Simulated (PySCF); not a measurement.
NMR shielding calculation of C$_{5}$H$_{7}$F

- system: C$_{5}$H$_{7}$F
- method: GIAO OPBE/pcSseg-0 NMR shielding, non-relativistic, gas phase (PySCF 2.14.0)

The geometry comes from this level: GFN2-xTB. It belongs to a series of runs on one base structure; here: OPBE/pcSseg-0; grid level 4. Figures and captions count atoms from 1; the log counts them from 0 in places.

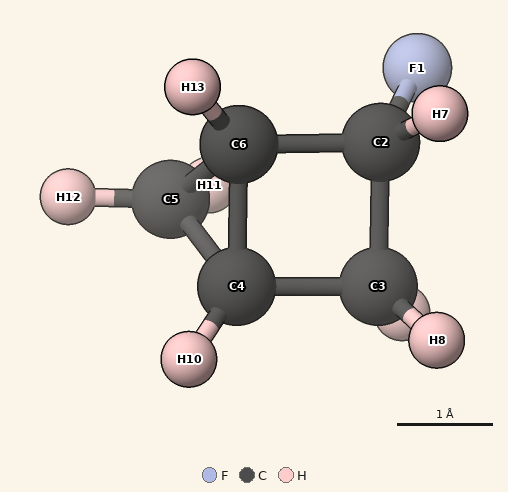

Figure 1. The input geometry (ball-and-stick view, seen at a tilt; atoms are numbered from 1 in the order of the input). Bond lengths as drawn: C–C 1.49 to 1.54 Å, C–F 1.38 Å and C–H 1.08 to 1.09 Å.

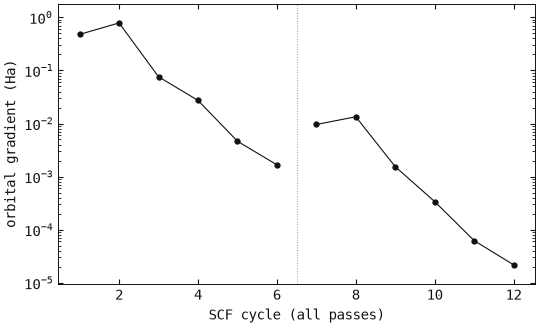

Figure 2. Convergence of the self-consistent field: orbital gradient against the SCF cycle. The dotted line marks the change from a coarse to the final integration grid. The first 6 cycles use a coarse grid, the final grid takes over at cycle 7, and the field converges after 12 cycles in all.

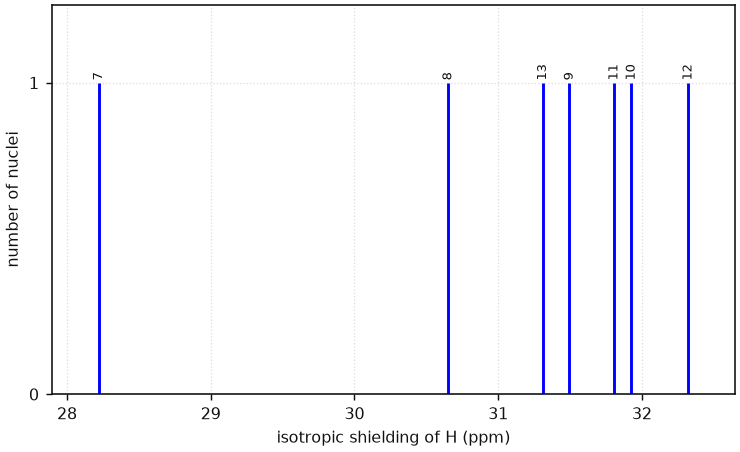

Figure 3. Isotropic shieldings of the hydrogen nuclei in this fixed geometry, labelled by atom number; shielding grows to the right, so chemical shift grows to the left. The least shielded is H7 (28.2 ppm), the most shielded H12 (32.3 ppm).

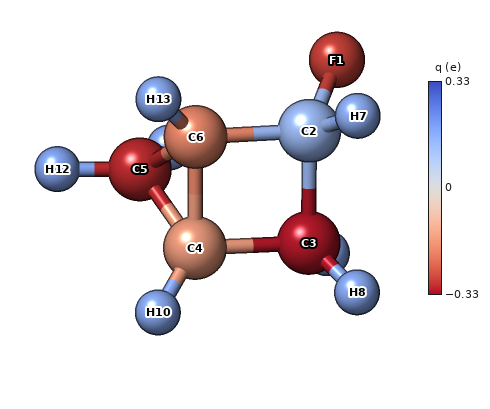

Figure 4. IAO charges, as the colour of each atom (ball-and-stick view, seen at a tilt; atoms are numbered from 1 in the order of the input). By element: F −0.28, C −0.32 to +0.12 and H +0.15 to +0.17 e.

These pictures come from the run below.

The input:
```
{"job": {"kind": "nmr", "xc": "OPBE", "basis": "pcSseg-0", "pop": true, "grid": 4}, "charge": 0, "multiplicity": 1}
F      0.967479     1.790234    -0.768966
C      0.892168     0.803574     0.189024
C      1.007482    -0.639210    -0.337879
C     -0.382494    -0.920835     0.224599
C     -1.356113     0.008479    -0.421943
C     -0.503818     0.506636     0.706504
H      1.621383     1.068394     0.958715
H      1.809514    -1.201781     0.132972
H      1.092541    -0.718091    -1.420538
H     -0.668293    -1.833225     0.718423
H     -1.169057     0.366563    -1.423279
H     -2.400124    -0.140523    -0.191442
H     -0.915055     0.910270     1.616082
```

The first line tells a small driver script what to run in PySCF; the rest is the geometry in Å.

Run as:
```bash
OMP_NUM_THREADS=1 python <driver script> task.json out
```

Output:
```
coarse grid: 10856 points
cycle   1  E = -293.7108081184  dE =  7.229e-01  |g| = 4.767e-01  |ddm| = 4.032e+00
cycle   2  E = -293.6491078834  dE =  6.170e-02  |g| = 7.833e-01  |ddm| = 1.863e+00
cycle   3  E = -293.7558403913  dE = -1.067e-01  |g| = 7.594e-02  |ddm| = 1.108e+00
cycle   4  E = -293.7570944039  dE = -1.254e-03  |g| = 2.723e-02  |ddm| = 1.442e-01
cycle   5  E = -293.7572637005  dE = -1.693e-04  |g| = 4.643e-03  |ddm| = 5.455e-02
cycle   6  E = -293.7572684750  dE = -4.774e-06  |g| = 1.668e-03  |ddm| = 8.386e-03
final grid: 281832 points
cycle   7  E = -293.7037374925  dE = -6.889e-05  |g| = 9.588e-03  |ddm| = 7.491e-02
cycle   8  E = -293.7037233798  dE =  1.411e-05  |g| = 1.339e-02  |ddm| = 2.609e-02
cycle   9  E = -293.7037508218  dE = -2.744e-05  |g| = 1.538e-03  |ddm| = 1.712e-02
cycle  10  E = -293.7037513104  dE = -4.886e-07  |g| = 3.384e-04  |ddm| = 2.506e-03
cycle  11  E = -293.7037513409  dE = -3.047e-08  |g| = 6.232e-05  |ddm| = 7.852e-04
cycle  12  E = -293.7037513417  dE = -8.565e-10  |g| = 2.181e-05  |ddm| = 1.263e-04
converged SCF energy = -293.7037513417

GIAO shielding tensors (ppm)
atom      isotropic    diamagn.    paramagn.     s11        s22        s33       span
  0 F      379.571     466.151     -86.581    305.166    395.049    438.497    133.331
  1 C      105.727     245.894    -140.167     69.857     87.008    160.317     90.460
  2 C      158.033     246.188     -88.155    140.832    154.693    178.574     37.742
  3 C      183.610     253.022     -69.412    157.767    176.175    216.888     59.120
  4 C      181.333     250.636     -69.303    152.767    177.295    213.936     61.170
  5 C      170.426     254.930     -84.505    126.919    161.291    223.066     96.147
  6 H       28.220      29.267      -1.047     24.040     28.378     32.243      8.203
  7 H       30.652      30.135       0.517     26.889     28.480     36.586      9.697
  8 H       31.496      27.971       3.525     27.683     28.133     38.673     10.990
  9 H       31.927      31.390       0.537     26.129     28.411     41.241     15.112
 10 H       31.807      28.530       3.277     25.637     30.717     39.067     13.430
 11 H       32.322      31.798       0.524     27.127     28.301     41.538     14.411
 12 H       31.310      31.473      -0.163     25.905     28.013     40.012     14.108
```

Results in brief:

```csv
quantity,value
outcome,converged
total energy,−293.703751 hartree
HOMO,−6.93 eV
LUMO,1.11 eV
dipole moment,1.99 D
"isotropic shielding, F",379.6 ppm
"isotropic shielding, C",105.7 to 183.6 ppm
"isotropic shielding, H",28.2 to 32.3 ppm
hardware,"1 CPU thread, shared host"
wall time,12 s
peak memory,0.68 GiB
```

Notes:

Settings chosen away from the usual ones: OPBE/pcSseg-0; grid level 4.

Hardware used: one thread of Arm Neoverse V1. The machine was shared with other jobs.
